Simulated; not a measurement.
# As vacancy in GaAs: how the atoms around it move

An As vacancy in GaAs, a crystal with space group F4̄3m: neutral, in a supercell of 53 atoms whose total spin moment was set to 1 μB. The atoms were relaxed with r²SCAN.

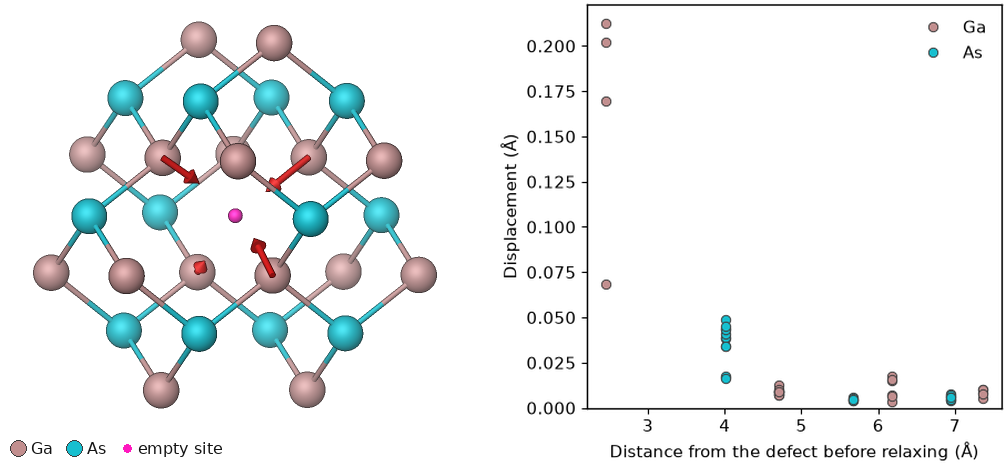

Left: the surroundings of the defect before relaxing, with arrows 7 times as long as the displacements. Right: how far each atom moves.

The nearest neighbours of the empty site are four Ga. Their distance from it shrinks from 2.45 to 2.29 Å on average. They don't all do so alike: afterwards they lie between 2.24 and 2.38 Å away. The largest displacement is 0.21 Å; beyond 6.0 Å, half the shortest distance between a defect and its periodic image, no atom moves by more than 0.02 Å.

Cost of the run (relaxation of atoms, r2SCAN, spin-polarised, Ga27As26, 53 atoms, k-mesh 2×2×2, cutoff 500 eV): 20 s of wall time on 1 × NVIDIA GB200 (shared by up to 2 runs) with 32 threads of Arm Neoverse V2, shared host.
